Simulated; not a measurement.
# CH₅NSi: geometry relaxation (part 1 of 2)

- system: CH₅NSi
- method: wB97X-V/def2-SVP, RKS

Figures and captions count atoms from 1; the log counts them from 0 in places.

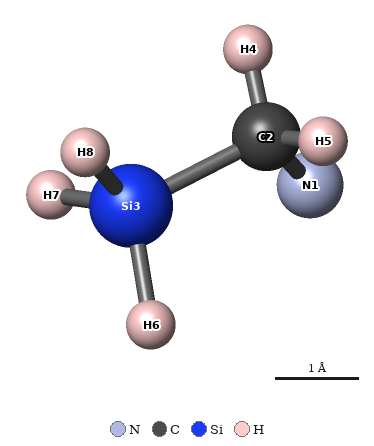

*The input geometry (ball-and-stick view, seen at a tilt; atoms are numbered from 1 in the order of the input).*

Bond lengths as drawn: C–H 1.10 Å, C–N 1.44 Å, C–Si 1.89 Å and H–Si 1.48 to 1.49 Å.

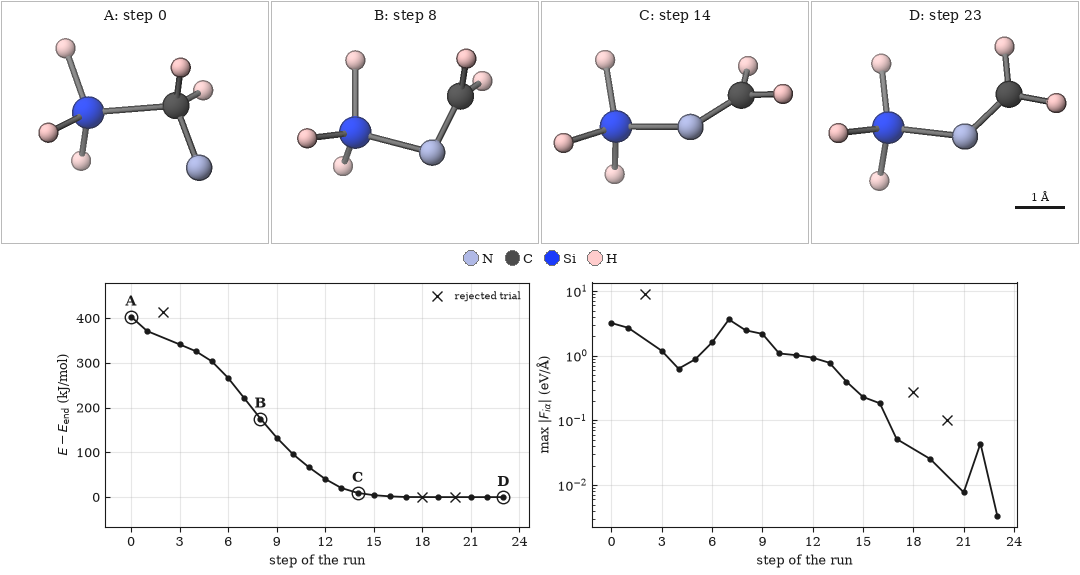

*Frames of the relaxation (ball-and-stick view, seen at a tilt) above the curves, on which the letters mark them (the first geometry is step 0 here and step 1 in the log).*

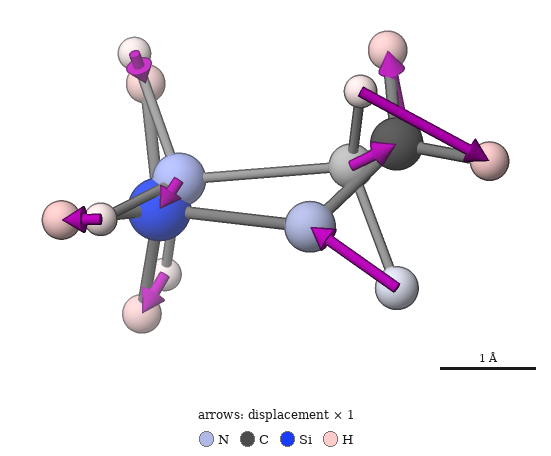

*Start (faint) and end (solid) with the displacements as pink arrows, at true length (ball-and-stick view, seen at a tilt). The two geometries are laid on each other by the best rigid fit.*

The energy falls by 403.6 kJ/mol in 23 geometry steps. Largest force component: 3.2 eV/Å at the start, 0.0034 eV/Å at the end. The line search rejected the trial steps at points 2, 18, 20 (counted from 0) and went back. The atom that moves furthest after the best rigid fit is H5 (1.55 Å). Largest moves by element: H 1.55 Å, N 1.14 Å, C 0.55 Å, Si 0.37 Å. Among the contacts that change: N1–Si3 2.732 → 1.760 Å, C2–Si3 1.892 → 2.684 Å, N1–C2 1.436 → 1.264 Å, C2–H4 1.095 → 1.113 Å. New bonds form: N1–Si3 (2.73 → 1.76 Å). Bonds break: C2–Si3 (1.89 → 2.68 Å). Among the angles that change: N1–C2–H4 109.0° → 124.4°, H4–C2–H5 108.0° → 115.1°, N1–C2–H5 113.6° → 120.5°. (Atoms are counted from 1 in the order of the input.)

The input and output of the run follow.

Input file
```yaml
crystal:
  periodic: [false, false, false]
  atoms:
    - {symbol: "N", position_ang: [-0.998600, 0.713100, 0.018000]}
    - {symbol: C, position_ang: [-0.299000, -0.417000, 0.562600]}
    - {symbol: Si, position_ang: [0.706300, -1.257400, -0.802700]}
    - {symbol: H, position_ang: [-1.029900, -1.151400, 0.917900]}
    - {symbol: H, position_ang: [0.365200, -0.161700, 1.404500]}
    - {symbol: H, position_ang: [1.729600, -0.311300, -1.319900]}
    - {symbol: H, position_ang: [-0.179800, -1.683000, -1.914500]}
    - {symbol: H, position_ang: [1.389900, -2.450100, -0.232400]}
basis:
  gaussian:
    orbitals: def2-SVP
hamiltonian:
  xc: {name: wB97X-V}
relax: {}
```

Command:
```bash
dft run run.yaml --threads 1 --pin off --max-ram 3480MiB --events-out events.jsonl --progress --plain --runs-dir runs
```

Log
```
The last accepted step is kept in runs//last_step.txt (removed where the run ends without a failure and the disk answers)
Functional definition: wB97X-V
  name "wB97X-V"
  parameter omega = 0.3/bohr
  parameter cx = 0.167
  parameter cx1 = 0.603
  parameter cx2 = 1.194
  parameter css0 = 0.556
  parameter css1 = -0.257
  parameter cos0 = 1.219
  parameter cos1 = -1.850
  parameter b = 6.0
  parameter c = 0.01
  exchange = spin_sum(e_x_unif_sr(omega)*poly(b97_u_x, 1 - cx, cx1, cx2)) + cx*exact_x_sr(omega) + exact_x_lr(omega)
  correlation = spin_sum(e_c_pw_same_spin*poly(b97_u_same, css0, css1))
      + integral(e_c_pw_opposite_spin*poly(b97_u_opposite, cos0, cos1)) + vv10(b, c)
772 factors; integrals over basis functions are off by at most 2.5e-4 eV
268 factors; integrals over basis functions are off by at most 5.8e-7 eV
mean field evaluation 1: about -10473.0455 eV, gradient 2.3e1 eV
mean field evaluation 2: about -10473.9389 eV, gradient 1.7e1 eV
mean field evaluation 4: about -10474.6759 eV, gradient 1.6e0 eV
mean field evaluation 8: about -10474.6916 eV, gradient 1.1e-1 eV
mean field evaluation 16: about -10474.6926 eV, gradient 6.9e-3 eV
mean field -10474.69258566 eV, -384.9378525214 hartree, gradient 1.3e-5 eV, S^2 0.000000; 2 other end points of the search recorded, 0 dependent functions left out
the calculation of the forces begins
reference -10474.69258417 eV, -384.9378524668 hartree; 16, 16 occupied and 55, 55 virtual orbitals, 772 factors
relax step   1: F+E_penalty+E_count = -10474.69258566 eV  Δ(F+E_penalty+E_count) = +0.000e0 eV  max|allowed force component| = 3.205e0 eV/Å  Δτ_max = 0.0000 Å  (56 SCF iters, accepted)
these checks for a lower state are left out or cut short: starts, cluster_reference, orbital_swaps, neighbouring_geometries, increment
772 factors; integrals over basis functions are off by at most 2.7e-4 eV
268 factors; integrals over basis functions are off by at most 5.3e-7 eV
mean field evaluation 32: about -10475.0261 eV, gradient 3.6e-1 eV
mean field -10475.02775978 eV, -384.9501699429 hartree, gradient 2.7e-5 eV, S^2 0.000000; 0 other end points of the search recorded, 0 dependent functions left out
[... from here on the field's lines of each further geometry are left out, up to the last ...]
relax step   2: F+E_penalty+E_count = -10475.02775978 eV  Δ(F+E_penalty+E_count) = -3.352e-1 eV  max|allowed force component| = 2.706e0 eV/Å  Δτ_max = 0.1121 Å  (40 SCF iters, accepted)
relax step   3: F+E_penalty+E_count = -10474.58791955 eV  Δ(F+E_penalty+E_count) = +4.398e-1 eV  max|allowed force component| = 9.156e0 eV/Å  Δτ_max = 0.1947 Å  (36 SCF iters, rejected (line search))
relax step   4: F+E_penalty+E_count = -10475.33517257 eV  Δ(F+E_penalty+E_count) = -3.074e-1 eV  max|allowed force component| = 1.192e0 eV/Å  Δτ_max = 0.0969 Å  (39 SCF iters, accepted)
relax step   5: F+E_penalty+E_count = -10475.49303890 eV  Δ(F+E_penalty+E_count) = -1.579e-1 eV  max|allowed force component| = 6.310e-1 eV/Å  Δτ_max = 0.0981 Å  (36 SCF iters, accepted)
relax step   6: F+E_penalty+E_count = -10475.72958268 eV  Δ(F+E_penalty+E_count) = -2.365e-1 eV  max|allowed force component| = 8.843e-1 eV/Å  Δτ_max = 0.1464 Å  (37 SCF iters, accepted)
relax step   7: F+E_penalty+E_count = -10476.11246528 eV  Δ(F+E_penalty+E_count) = -3.829e-1 eV  max|allowed force component| = 1.611e0 eV/Å  Δτ_max = 0.1950 Å  (36 SCF iters, accepted)
relax step   8: F+E_penalty+E_count = -10476.58299674 eV  Δ(F+E_penalty+E_count) = -4.705e-1 eV  max|allowed force component| = 3.641e0 eV/Å  Δτ_max = 0.1951 Å  (36 SCF iters, accepted)
relax step   9: F+E_penalty+E_count = -10477.05683565 eV  Δ(F+E_penalty+E_count) = -4.738e-1 eV  max|allowed force component| = 2.475e0 eV/Å  Δτ_max = 0.1993 Å  (34 SCF iters, accepted)
relax step  10: F+E_penalty+E_count = -10477.49497363 eV  Δ(F+E_penalty+E_count) = -4.381e-1 eV  max|allowed force component| = 2.180e0 eV/Å  Δτ_max = 0.1958 Å  (34 SCF iters, accepted)
relax step  11: F+E_penalty+E_count = -10477.87692823 eV  Δ(F+E_penalty+E_count) = -3.820e-1 eV  max|allowed force component| = 1.085e0 eV/Å  Δτ_max = 0.1953 Å  (34 SCF iters, accepted)
relax step  12: F+E_penalty+E_count = -10478.18475672 eV  Δ(F+E_penalty+E_count) = -3.078e-1 eV  max|allowed force component| = 1.022e0 eV/Å  Δτ_max = 0.1952 Å  (32 SCF iters, accepted)
relax step  13: F+E_penalty+E_count = -10478.45480270 eV  Δ(F+E_penalty+E_count) = -2.700e-1 eV  max|allowed force component| = 9.327e-1 eV/Å  Δτ_max = 0.2000 Å  (32 SCF iters, accepted)
relax step  14: F+E_penalty+E_count = -10478.66414191 eV  Δ(F+E_penalty+E_count) = -2.093e-1 eV  max|allowed force component| = 7.783e-1 eV/Å  Δτ_max = 0.2000 Å  (32 SCF iters, accepted)
relax step  15: F+E_penalty+E_count = -10478.77757813 eV  Δ(F+E_penalty+E_count) = -1.134e-1 eV  max|allowed force component| = 3.997e-1 eV/Å  Δτ_max = 0.2000 Å  (30 SCF iters, accepted)
relax step  16: F+E_penalty+E_count = -10478.83032391 eV  Δ(F+E_penalty+E_count) = -5.275e-2 eV  max|allowed force component| = 2.305e-1 eV/Å  Δτ_max = 0.2000 Å  (30 SCF iters, accepted)
relax step  17: F+E_penalty+E_count = -10478.85765798 eV  Δ(F+E_penalty+E_count) = -2.733e-2 eV  max|allowed force component| = 1.840e-1 eV/Å  Δτ_max = 0.2000 Å  (30 SCF iters, accepted)
relax step  18: F+E_penalty+E_count = -10478.87304249 eV  Δ(F+E_penalty+E_count) = -1.538e-2 eV  max|allowed force component| = 5.158e-2 eV/Å  Δτ_max = 0.1570 Å  (31 SCF iters, accepted)
relax step  19: F+E_penalty+E_count = -10478.87133194 eV  Δ(F+E_penalty+E_count) = +1.711e-3 eV  max|allowed force component| = 2.738e-1 eV/Å  Δτ_max = 0.1064 Å  (30 SCF iters, rejected (line search))
relax step  20: F+E_penalty+E_count = -10478.87508056 eV  Δ(F+E_penalty+E_count) = -2.038e-3 eV  max|allowed force component| = 2.534e-2 eV/Å  Δτ_max = 0.0528 Å  (26 SCF iters, accepted)
relax step  21: F+E_penalty+E_count = -10478.87500583 eV  Δ(F+E_penalty+E_count) = +7.473e-5 eV  max|allowed force component| = 1.010e-1 eV/Å  Δτ_max = 0.0143 Å  (28 SCF iters, rejected (line search))
relax step  22: F+E_penalty+E_count = -10478.87519014 eV  Δ(F+E_penalty+E_count) = -1.096e-4 eV  max|allowed force component| = 7.719e-3 eV/Å  Δτ_max = 0.0070 Å  (26 SCF iters, accepted)
relax step  23: F+E_penalty+E_count = -10478.87521371 eV  Δ(F+E_penalty+E_count) = -2.357e-5 eV  max|allowed force component| = 4.392e-2 eV/Å  Δτ_max = 0.0248 Å  (27 SCF iters, accepted)
the calculation of the forces begins
reference -10478.87530462 eV, -385.0915646079 hartree; 16, 16 occupied and 55, 55 virtual orbitals, 772 factors
relax step  24: F+E_penalty+E_count = -10478.87530619 eV  Δ(F+E_penalty+E_count) = -9.248e-5 eV  max|allowed force component| = 3.365e-3 eV/Å  Δτ_max = 0.0032 Å  (23 SCF iters, accepted)
772 factors; integrals over basis functions are off by at most 6.2e-4 eV
268 factors; integrals over basis functions are off by at most 4.7e-7 eV
mean field -10478.87530619 eV, -385.0915646658 hartree, gradient 2.0e-5 eV, S^2 0.000000; 1 other end points of the search recorded, 0 dependent functions left out
the calculation of the forces begins
reference -10478.87530462 eV, -385.0915646079 hartree; 16, 16 occupied and 55, 55 virtual orbitals, 772 factors
Total energy: -10478.87530462 eV, -385.0915646079 hartree
Atom 0 at    -0.120826    -0.039953    -0.057354 Å, force    -0.000273    -0.003365     0.000743 eV/Å
Atom 1 at    -0.399652    -0.349368     1.135566 Å, force    -0.000412     0.002735     0.000718 eV/Å
Atom 2 at     0.655659    -1.122449    -1.208094 Å, force     0.000965     0.000618    -0.001788 eV/Å
Atom 3 at    -0.185252    -1.340952     1.594476 Å, force    -0.000311    -0.001444    -0.000632 eV/Å
Atom 4 at    -0.890194     0.382028     1.806638 Å, force     0.000292     0.000475     0.001228 eV/Å
Atom 5 at     1.926971    -0.491705    -1.657289 Å, force     0.000563     0.000069    -0.000466 eV/Å
Atom 6 at    -0.252858    -1.291486    -2.375082 Å, force     0.000215    -0.000866    -0.000693 eV/Å
Atom 7 at     0.949852    -2.464915    -0.605361 Å, force    -0.001039     0.001779     0.000890 eV/Å
Dipole moment:    -0.002460    -0.200252     0.231418 e Å
```

Trajectory as extended XYZ (Å, eV, eV/Å), 24 frames, from step=1 to step=24
```
8
Properties=species:S:1:pos:R:3:forces:R:3 step=1 energy=-10474.69259
N    -0.9986    0.7131    0.0180    1.7225  -2.2416   0.4920
C    -0.2990   -0.4170    0.5626   -2.3137   3.2054   0.0251
Si    0.7063   -1.2574   -0.8027    0.2590  -0.0523  -0.6874
H    -1.0299   -1.1514    0.9179   -0.2140  -0.9660  -0.1509
H     0.3652   -0.1617    1.4045    0.7226  -0.0260   0.0614
H     1.7296   -0.3113   -1.3199   -0.0018   0.0297   0.0411
H    -0.1798   -1.6830   -1.9145   -0.0877  -0.0047   0.0244
H     1.3899   -2.4501   -0.2324   -0.0868   0.0555   0.1943
8
Properties=species:S:1:pos:R:3:forces:R:3 step=2 energy=-10475.02776
N    -0.9200    0.6667   -0.0471    1.5096  -2.0916   0.6675
C    -0.3149   -0.4144    0.5912   -2.1512   2.7059  -0.1459
Si    0.6894   -1.2277   -0.8111    0.1839   0.0137  -0.5627
H    -1.0253   -1.2278    0.8736    0.2629  -0.3911   0.0162
H     0.4242   -0.1773    1.3933    0.2355  -0.2507  -0.0353
H     1.7147   -0.2743   -1.3111   -0.0190  -0.0514   0.0017
H    -0.2242   -1.6649   -1.8983    0.0356  -0.0100   0.0395
H     1.3399   -2.3992   -0.1570   -0.0574   0.0752   0.0191
8
Properties=species:S:1:pos:R:3:forces:R:3 step=3 energy=-10474.58792 accepted=F
N    -0.7893    0.5224   -0.0484   -3.8053   9.1561  -8.5173
C    -0.3964   -0.3335    0.6172    3.5684  -8.4205   7.8953
Si    0.6597   -1.1808   -0.8150   -0.0383   0.1501  -0.4860
H    -1.0099   -1.2621    0.8539    0.0603  -0.8663   0.2442
H     0.4390   -0.1840    1.3697    0.6175  -0.4843   0.5263
H     1.7140   -0.2672   -1.3148   -0.1090   0.0784   0.0744
H    -0.2331   -1.6632   -1.8953   -0.0513   0.0963   0.0901
H     1.2998   -2.3503   -0.1337   -0.2423   0.2902   0.1729
8
Properties=species:S:1:pos:R:3:forces:R:3 step=4 energy=-10475.33517
N    -0.8536    0.6225   -0.1022    0.8706  -1.1923   0.1471
C    -0.3677   -0.3732    0.6317   -0.7563   0.9671   0.0824
Si    0.6711   -1.2002   -0.8137   -0.0459   0.2325  -0.3929
H    -1.0122   -1.2684    0.8794    0.1804  -0.0639   0.0477
H     0.4441   -0.1964    1.3976   -0.0336  -0.1724  -0.0453
H     1.7111   -0.2681   -1.3119   -0.0298   0.0163   0.0211
H    -0.2300   -1.6618   -1.8967   -0.0148   0.0134   0.0374
H     1.3210   -2.3733   -0.1506   -0.1706   0.1993   0.1026
8
Properties=species:S:1:pos:R:3:forces:R:3 step=5 energy=-10475.49304
N    -0.7905    0.5658   -0.1516    0.5213  -0.4480  -0.5547
C    -0.3919   -0.3578    0.6608   -0.0301  -0.1948   0.6310
Si    0.6559   -1.1719   -0.8300   -0.1813   0.3442  -0.2803
H    -1.0029   -1.2873    0.8947    0.0617   0.0405   0.0892
H     0.4492   -0.2130    1.4095   -0.1210  -0.0701   0.0463
H     1.7110   -0.2565   -1.3135   -0.0052   0.0554  -0.0158
H    -0.2395   -1.6591   -1.9005   -0.0383   0.0116  -0.0152
H     1.2924   -2.3391   -0.1359   -0.2070   0.2613   0.0996
```

Timing: the run behind this (8 atoms in its input) needed 3 min on one thread of Arm Neoverse V1. The host was shared, so the time is rough. The program was a development build.
